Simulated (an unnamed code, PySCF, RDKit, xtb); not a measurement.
# C3H11OPSi: which of the isomers drawn lies lowest?, part 2 of 3

Which of a sample of isomers of C3H11OPSi is the most stable in the gas at 298.15 K, and what are its properties? The sample is small against all isomers, and the most stable one of this formula need not be in it.

xtb, the unnamed code and PySCF; isolated molecules. Earlier steps stand in the parts before.

**6. The relaxed candidates**

```
label     spin  r2SCAN-D4/def2-SVP (kcal/mol)  PBE-D3(BJ)/def2-SVP, relaxed (kcal/mol)   time
c540d  singlet                            0.0                                      0.0   22 s
c002a  singlet                            8.0                                      7.0   40 s
c445d  singlet                           11.6                                     10.6   17 s
c778c  singlet                           18.7                                     19.4  8.7 s
```

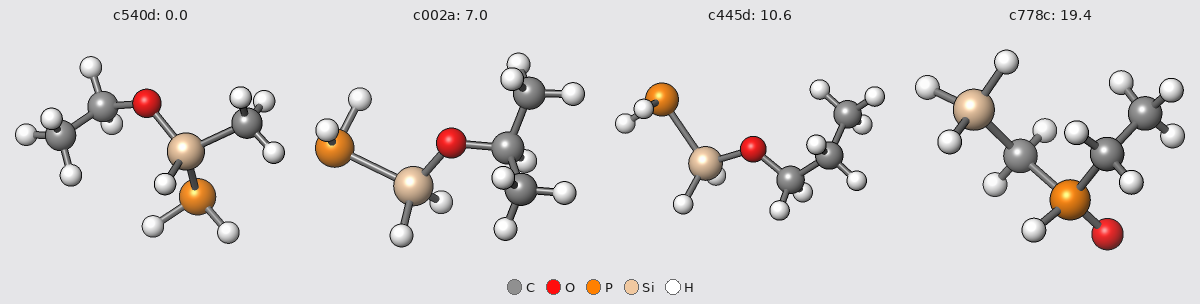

The relaxed structures, with energies at PBE-D3(BJ)/def2-SVP in kcal/mol.

**7. Are they minima? Harmonic frequencies**

The lowest few in one piece go on as finalists (c778c drops out). In this search the thermal terms come from GFN2-xTB at its own nearest minimum. The first, c540d:

start.xyz reads:

```xyz
17
c540d
C      2.073619    -1.560785     1.210263
C      0.625027    -1.756638     0.778640
C     -1.839185     1.657599     0.866039
O     -0.219292    -0.678320     1.154192
P      0.019278     0.632370    -1.810851
Si    -0.192817     0.857330     0.460476
H      2.680492    -2.455464     0.962328
H      2.534769    -0.688383     0.701395
H      2.135483    -1.388789     2.303709
H      0.574378    -1.922876    -0.325780
H      0.206812    -2.670950     1.252885
H      0.934142     1.684895     1.031695
H     -2.674200     1.102755     0.393926
H     -1.865286     2.707819     0.511261
H     -1.999360     1.659162     1.963510
H      1.456773     0.529316    -1.756565
H      0.070677     2.065190    -1.970736
```

Launch:

```bash
xtb start.xyz --gfn 2 --ohess tight
```

Log, cut to the lines that bear on the results:

```text
[...]
         ::                     SUMMARY                     ::
         :::::::::::::::::::::::::::::::::::::::::::::::::::::
         :: total energy             -20.385101129226 Eh    ::
         :: gradient norm              0.000167320136 Eh/a0 ::
         :: HOMO-LUMO gap              4.783676230371 eV    ::
         ::.................................................::
         :: SCC energy               -20.605160859231 Eh    ::
         :: -> isotropic ES            0.036849512104 Eh    ::
         :: -> anisotropic ES          0.003236496994 Eh    ::
         :: -> anisotropic XC          0.004625306768 Eh    ::
         :: -> dispersion             -0.011585987278 Eh    ::
         :: repulsion energy           0.220059730004 Eh    ::
         :: add. restraining           0.000000000000 Eh    ::
         :: total charge              -0.000000000000 e     ::
         :::::::::::::::::::::::::::::::::::::::::::::::::::::
[...]
          | TOTAL ENERGY              -20.385101129245 Eh   |
          | TOTAL ENTHALPY            -20.241421515390 Eh   |
          | TOTAL FREE ENERGY         -20.288880961460 Eh   |
          | GRADIENT NORM               0.000167302169 Eh/α |
[...]
```

**8. Thermal terms of the finalists**

As xtb prints them, at 298.15 K, with its own treatment of low modes:

```
label         SMILES     spin  lowest mode (cm⁻¹)  zero-point (kcal/mol)  G − E (kcal/mol)
c540d  CCO[Si@H](C)P  singlet                  42                   83.0              60.4
c002a  CC(C)O[SiH2]P  singlet                  9i                   82.0              59.3
c445d    CCCO[SiH2]P  singlet                  16                   82.5              60.1
```

c002a keeps an imaginary mode, a small one that points to a nearly free motion; the harmonic terms are rough for it.

**9. The final energy**

Each finalist gets a single point at CCSD(T)/def2-SVP + MP2/def2-TZVPP - MP2/def2-SVP.

c540d, CCSD(T)/def2-SVP:

input.yaml reads:

```yaml
crystal:
  periodic: [false, false, false]
  atoms:
    - {symbol: C, position_ang: [2.073619, -1.560785, 1.210263]}
    - {symbol: C, position_ang: [0.625027, -1.756638, 0.778640]}
    - {symbol: C, position_ang: [-1.839185, 1.657599, 0.866039]}
    - {symbol: O, position_ang: [-0.219292, -0.678320, 1.154192]}
    - {symbol: P, position_ang: [0.019278, 0.632370, -1.810851]}
    - {symbol: Si, position_ang: [-0.192817, 0.857330, 0.460476]}
    - {symbol: H, position_ang: [2.680492, -2.455464, 0.962328]}
    - {symbol: H, position_ang: [2.534769, -0.688383, 0.701395]}
    - {symbol: H, position_ang: [2.135483, -1.388789, 2.303709]}
    - {symbol: H, position_ang: [0.574378, -1.922876, -0.325780]}
    - {symbol: H, position_ang: [0.206812, -2.670950, 1.252885]}
    - {symbol: H, position_ang: [0.934142, 1.684895, 1.031695]}
    - {symbol: H, position_ang: [-2.674200, 1.102755, 0.393926]}
    - {symbol: H, position_ang: [-1.865286, 2.707819, 0.511261]}
    - {symbol: H, position_ang: [-1.999360, 1.659162, 1.963510]}
    - {symbol: H, position_ang: [1.456773, 0.529316, -1.756565]}
    - {symbol: H, position_ang: [0.070677, 2.065190, -1.970736]}
basis:
  gaussian:
    orbitals: def2-SVP
correlation:
  method: ccsd_t
  frozen_orbitals: {O: 1, P: 5, Si: 5, H: 0, C: 1}
```

Launch:

```bash
dft run input.yaml --threads 4 --pin off --max-ram 7830MiB --events-out events.jsonl --progress --plain --runs-dir runs
```

Log, cut to the lines that bear on the results:

```text
Warning: RAYON_NUM_THREADS=4 ignored (pool sized by the plan → 4); use --threads N
Functional definition: HF
  name "HF"
[...]
1469 factors; integrals over basis functions are off by at most 1.2e-3 eV
[...]
mean field -22428.85109404 eV, -824.2450748847 hartree, gradient 2.5e-6 eV, S^2 0.000000; 0 other end points of the search recorded, 0 dependent functions left out
14 core orbitals not correlated: weight in the atoms' cores, before any rotation towards them, 1.000 or more for the frozen orbitals, at most 0.000 for the correlated occupied ones
reference -22428.85109404 eV, -824.2450748847 hartree; 19, 19 occupied and 114, 114 virtual orbitals, 1469 factors
second order -22.82606565 eV of doubles, -0.00000000 eV of singles
cycle   1  -24.27336948 eV  change    -1.4e0 eV  update   1.1e-1
[...]
cycle   9  -25.09282557 eV  change   -3.4e-6 eV  update   1.8e-5
perturbative correction -0.71763661 eV, -0.0263726589 hartree
Total energy: -22454.66155623 eV, -825.1935918750 hartree
```

Wall time 21 s (4 threads of Arm Neoverse V2, shared host); peak memory 1.2 GiB.

**10. c540d at MP2/def2-TZVPP**

Edit input.yaml of step 9 so:

```diff
@@ -21,6 +21,3 @@
 basis:
-  gaussian:
-    orbitals: def2-SVP
-correlation:
-  method: ccsd_t
-  frozen_orbitals: {O: 1, P: 5, Si: 5, H: 0, C: 1}
+  gaussian: {orbitals: def2-TZVPP}
+correlation: {method: mp2, frozen_orbitals: {O: 1, P: 5, Si: 5, H: 0, C: 1}}
```

Launch:

```bash
dft run input.yaml --threads 4 --pin off --max-ram 7830MiB --events-out events.jsonl --progress --plain --runs-dir runs
```

Log, cut to the lines that bear on the results:

```text
Warning: RAYON_NUM_THREADS=4 ignored (pool sized by the plan → 4); use --threads N
[... 2 set-up lines as earlier in the session ...]
[...]
2089 factors; integrals over basis functions are off by at most 1.3e-3 eV
[...]
mean field -22441.03024775 eV, -824.6926505281 hartree, gradient 1.6e-6 eV, S^2 0.000000; 0 other end points of the search recorded, 0 dependent functions left out
14 core orbitals not correlated: weight in the atoms' cores, before any rotation towards them, 1.000 or more for the frozen orbitals, at most 0.000 for the correlated occupied ones
reference -22441.03024775 eV, -824.6926505281 hartree; 19, 19 occupied and 329, 329 virtual orbitals, 2089 factors
second order -28.56630139 eV of doubles, -0.00000000 eV of singles
Total energy: -22469.59654914 eV, -825.7424427413 hartree
```

It took 7.5 s on 4 threads of Arm Neoverse V2, shared host; peak memory 1.3 GiB.

**11. c002a at CCSD(T)/def2-SVP**

input.yaml reads:

```yaml
crystal:
  periodic: [false, false, false]
  atoms:
    - {symbol: C, position_ang: [1.583347, 1.245062, -1.723232]}
    - {symbol: C, position_ang: [1.364481, -0.113949, -1.068003]}
    - {symbol: C, position_ang: [2.358086, -0.392426, 0.059433]}
    - {symbol: O, position_ang: [0.017193, -0.135497, -0.571016]}
    - {symbol: P, position_ang: [-3.063491, -1.080517, -0.143697]}
    - {symbol: Si, position_ang: [-0.847534, -1.540784, -0.241461]}
    - {symbol: H, position_ang: [0.839182, 1.411339, -2.526316]}
    - {symbol: H, position_ang: [2.598985, 1.315523, -2.161246]}
    - {symbol: H, position_ang: [1.466073, 2.052575, -0.972047]}
    - {symbol: H, position_ang: [1.475763, -0.908971, -1.846807]}
    - {symbol: H, position_ang: [2.250139, 0.367960, 0.859765]}
    - {symbol: H, position_ang: [3.401353, -0.362408, -0.314783]}
    - {symbol: H, position_ang: [2.187888, -1.391632, 0.509682]}
    - {symbol: H, position_ang: [-0.459976, -2.158545, 1.078938]}
    - {symbol: H, position_ang: [-0.598493, -2.555889, -1.331624]}
    - {symbol: H, position_ang: [-2.999278, -0.247084, -1.317564]}
    - {symbol: H, position_ang: [-2.842546, 0.032047, 0.745554]}
basis:
  gaussian: {orbitals: def2-SVP}
total_charge: 0
correlation: {method: ccsd_t, frozen_orbitals: {O: 1, P: 5, Si: 5, H: 0, C: 1}}
```

Launch:

```bash
dft run input.yaml --threads 4 --pin off --max-ram 7830MiB --events-out events.jsonl --progress --plain --runs-dir runs
```

Log, cut to the lines that bear on the results:

```text
Warning: RAYON_NUM_THREADS=4 ignored (pool sized by the plan → 4); use --threads N
[... 2 set-up lines as earlier in the session ...]
[...]
1467 factors; integrals over basis functions are off by at most 1.2e-3 eV
[...]
mean field -22428.62104271 eV, -824.2366206543 hartree, gradient 1.2e-6 eV, S^2 0.000000; 0 other end points of the search recorded, 0 dependent functions left out
14 core orbitals not correlated: weight in the atoms' cores, before any rotation towards them, 1.000 or more for the frozen orbitals, at most 0.000 for the correlated occupied ones
reference -22428.62104271 eV, -824.2366206543 hartree; 19, 19 occupied and 114, 114 virtual orbitals, 1467 factors
second order -22.83466396 eV of doubles, -0.00000000 eV of singles
cycle   1  -24.27740891 eV  change    -1.4e0 eV  update   1.1e-1
[...]
cycle   9  -25.12187252 eV  change   -5.9e-6 eV  update   1.7e-5
perturbative correction -0.72375803 eV, -0.0265976168 hartree
Total energy: -22454.46667326 eV, -825.1864300582 hartree
```

Run time: 21 s. Hardware: 4 threads of Arm Neoverse V2, shared host; peak memory 1.2 GiB.

**12. Putting it together**

Energies in kcal/mol from c540d; G adds the thermal terms to the CCSD(T)/def2-SVP + MP2/def2-TZVPP - MP2/def2-SVP energy. The columns left of the relaxed level are at the tight-binding geometries.

```
label         SMILES     spin  GFN2-xTB  HF/STO-3G  r2SCAN-D4/def2-SVP  PBE-D3(BJ)/def2-SVP  HF/def2-SVP  MP2/def2-SVP  CCSD(T)/def2-SVP + MP2/def2-TZVPP - MP2/def2-SVP     G  share at equilibrium     T1
c540d  CCO[Si@H](C)P  singlet       0.0        0.0                 0.0                  0.0          0.0           0.0                                               0.0   0.0               100.0 %  0.011
c002a  CC(C)O[SiH2]P  singlet      -8.0        8.0                 8.0                  7.0          5.3           5.1                                               7.3   6.3               < 0.1 %  0.011
c445d    CCCO[SiH2]P  singlet      -6.4       10.3                11.6                 10.6          7.7           8.9                                              10.8  10.5               < 0.1 %  0.011
```

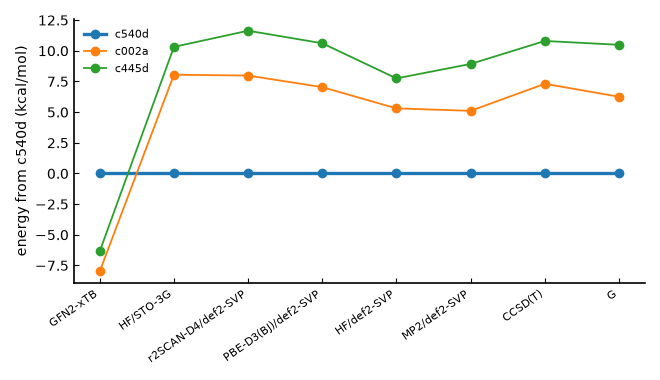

The finalists at each level, measured from c540d.

Lowest found: c540d, `CCO[Si@H](C)P`, a singlet. Bond lengths: C1–C2 1.524 Å, C2–O4 1.420 Å, C3–Si6 1.875 Å, O4–Si6 1.685 Å, P5–Si6 2.292 Å, C1–H7 1.109 Å, C1–H8 1.110 Å, C1–H9 1.109 Å, C2–H10 1.118 Å, C2–H11 1.112 Å, Si6–H12 1.510 Å, C3–H13 1.108 Å, C3–H14 1.109 Å, C3–H15 1.109 Å, P5–H16 1.442 Å, P5–H17 1.443 Å. Some angles: C1–C2–O4 113.1°, C2–O4–Si6 125.0°, C3–Si6–O4 106.6°, C3–Si6–P5 109.7°, O4–Si6–P5 108.7°, C1–C2–H10 110.0°, C1–C2–H11 110.0°, O4–C2–H10 110.3°, O4–C2–H11 106.7°, C2–C1–H7 110.7°.

```xyz
17

C     2.0736   -1.5608    1.2103
C     0.6250   -1.7566    0.7786
C    -1.8392    1.6576    0.8660
O    -0.2193   -0.6783    1.1542
P     0.0193    0.6324   -1.8109
Si   -0.1928    0.8573    0.4605
H     2.6805   -2.4555    0.9623
H     2.5348   -0.6884    0.7014
H     2.1355   -1.3888    2.3037
H     0.5744   -1.9229   -0.3258
H     0.2068   -2.6709    1.2529
H     0.9341    1.6849    1.0317
H    -2.6742    1.1028    0.3939
H    -1.8653    2.7078    0.5113
H    -1.9994    1.6592    1.9635
H     1.4568    0.5293   -1.7566
H     0.0707    2.0652   -1.9707
```

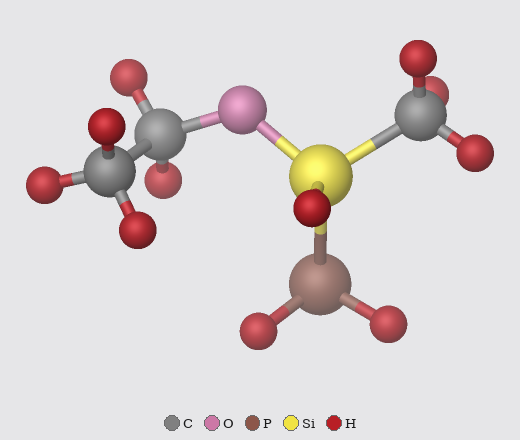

The lowest structure found, seen from a chosen angle (carbon grey, oxygen pink, phosphorus brown, silicon yellow, hydrogen red).

**13. Density, orbitals and dipole (PBE0/def2-SVPD)**

input.yaml reads:

```yaml
crystal:
  periodic: [false, false, false]
  atoms:
    - {symbol: C, position_ang: [2.073619, -1.560785, 1.210263]}
    - {symbol: C, position_ang: [0.625027, -1.756638, 0.778640]}
    - {symbol: C, position_ang: [-1.839185, 1.657599, 0.866039]}
    - {symbol: O, position_ang: [-0.219292, -0.678320, 1.154192]}
    - {symbol: P, position_ang: [0.019278, 0.632370, -1.810851]}
    - {symbol: Si, position_ang: [-0.192817, 0.857330, 0.460476]}
    - {symbol: H, position_ang: [2.680492, -2.455464, 0.962328]}
    - {symbol: H, position_ang: [2.534769, -0.688383, 0.701395]}
    - {symbol: H, position_ang: [2.135483, -1.388789, 2.303709]}
    - {symbol: H, position_ang: [0.574378, -1.922876, -0.325780]}
    - {symbol: H, position_ang: [0.206812, -2.670950, 1.252885]}
    - {symbol: H, position_ang: [0.934142, 1.684895, 1.031695]}
    - {symbol: H, position_ang: [-2.674200, 1.102755, 0.393926]}
    - {symbol: H, position_ang: [-1.865286, 2.707819, 0.511261]}
    - {symbol: H, position_ang: [-1.999360, 1.659162, 1.963510]}
    - {symbol: H, position_ang: [1.456773, 0.529316, -1.756565]}
    - {symbol: H, position_ang: [0.070677, 2.065190, -1.970736]}
basis:
  gaussian: {orbitals: def2-SVPD}
magnetization: {spin_polarized: false}
hamiltonian: {xc: pbe0}
output: {forces: true, orbitals: {seedname: orbitals}}
```

Launch:

```bash
dft run input.yaml --threads 4 --pin off --max-ram 7830MiB --events-out events.jsonl --progress --plain --runs-dir runs
```

Log, cut to the lines that bear on the results:

```text
Warning: RAYON_NUM_THREADS=4 ignored (pool sized by the plan → 4); use --threads N
Functional definition: PBE0
  name "PBE0"
[...]
1886 factors; their error is unknown
[...]
mean field -22483.40337969 eV, -826.2498344054 hartree, gradient 2.3e-5 eV, S^2 0.000000; 0 other end points of the search recorded, 0 dependent functions left out
[...]
reference -22483.40342296 eV, -826.2498359958 hartree; 33, 33 occupied and 186, 186 virtual orbitals, 1886 factors
[...]
Atom 12 at    -2.674200     1.102755     0.393926 Å, force     0.209026     0.153001     0.126541 eV/Å
Atom 13 at    -1.865286     2.707819     0.511261 Å, force     0.007719    -0.277643     0.093122 eV/Å
Atom 14 at    -1.999360     1.659162     1.963510 Å, force     0.037917     0.005631    -0.290802 eV/Å
Atom 15 at     1.456773     0.529316    -1.756565 Å, force    -0.238325    -0.011781    -0.050159 eV/Å
Atom 16 at     0.070677     2.065190    -1.970736 Å, force    -0.034564    -0.234837    -0.009295 eV/Å
Dipole moment:     0.133537     0.043023     0.046803 e Å
```

It took 5.7 s on 4 threads of Arm Neoverse V2, shared host; peak memory 0.76 GiB.

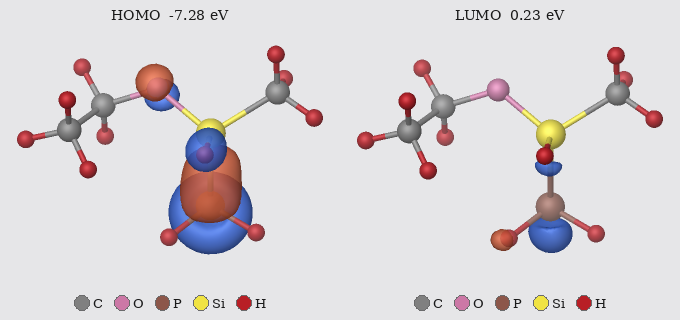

Frontier orbitals of this run, surfaces at ±0.2 Å^-3/2.

**14. Electronic excitations (TD-PBE0/def2-SVPD)**

An in-house driver calls PySCF's response routines at TD-PBE0/def2-SVPD; it has no typed input.

Log:

```text
coarse grid: 14416 points
cycle   1  E = -826.0497116679  dE =  1.467e-01  |g| = 6.676e-01  |ddm| = 4.883e+00
cycle   2  E = -825.8906729298  dE =  1.590e-01  |g| = 1.112e+00  |ddm| = 1.830e+00
cycle   3  E = -826.1409277904  dE = -2.503e-01  |g| = 1.238e-01  |ddm| = 1.199e+00
cycle   4  E = -826.1440984589  dE = -3.171e-03  |g| = 3.882e-02  |ddm| = 1.718e-01
cycle   5  E = -826.1444818272  dE = -3.834e-04  |g| = 5.646e-03  |ddm| = 5.348e-02
cycle   6  E = -826.1444910167  dE = -9.189e-06  |g| = 1.803e-03  |ddm| = 1.320e-02
final grid: 127776 points
cycle   7  E = -826.2499286934  dE = -2.373e-05  |g| = 9.785e-03  |ddm| = 9.064e-02
cycle   8  E = -826.2499092847  dE =  1.941e-05  |g| = 1.391e-02  |ddm| = 2.424e-02
cycle   9  E = -826.2499503421  dE = -4.106e-05  |g| = 1.586e-03  |ddm| = 1.353e-02
cycle  10  E = -826.2499509298  dE = -5.876e-07  |g| = 1.290e-04  |ddm| = 1.928e-03
cycle  11  E = -826.2499509336  dE = -3.839e-09  |g| = 4.552e-05  |ddm| = 3.249e-04
cycle  12  E = -826.2499509342  dE = -6.085e-10  |g| = 1.319e-05  |ddm| = 1.079e-04
converged SCF energy = -826.2499509342

Static polarisability (au): isotropic 97.382, principal 85.002 102.762 104.384

Singlet excitations
state   eV       nm        f      main configurations
  1   6.2141    199.5   0.00342   H->L+1 0.95
  2   6.4109    193.4   0.00806   H->L 0.90
  3   6.9319    178.9   0.00775   H->L+3 0.83
  4   7.0056    177.0   0.23423   H->L+2 0.82
  5   7.3165    169.5   0.02998   H-1->L 0.48, H-1->L+1 0.36
  6   7.3690    168.3   0.01698   H-1->L+1 0.45, H-1->L 0.37, H->L+4 0.09
  7   7.4617    166.2   0.07107   H->L+4 0.71, H-1->L+1 0.09
  8   7.5343    164.6   0.01219   H-2->L 0.82

Triplet excitations (Tamm-Dancoff, eV): 5.4999 5.5205 6.3211
```

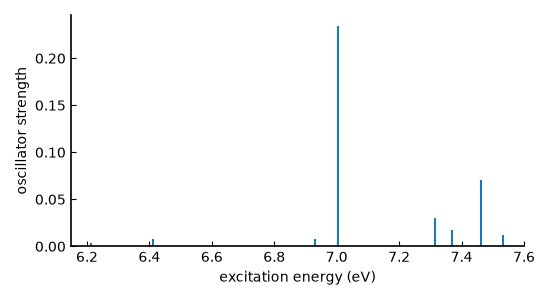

Vertical excitations as sticks.

The roots found:

```
excited state  energy (eV)  strength
            1        6.214    0.0034
            2        6.411    0.0081
            3        6.932    0.0077
            4        7.006    0.2342
            5        7.316    0.0300
            6        7.369    0.0170
            7        7.462    0.0711
            8        7.534    0.0122
```

(Continued in part 3 of 3.)
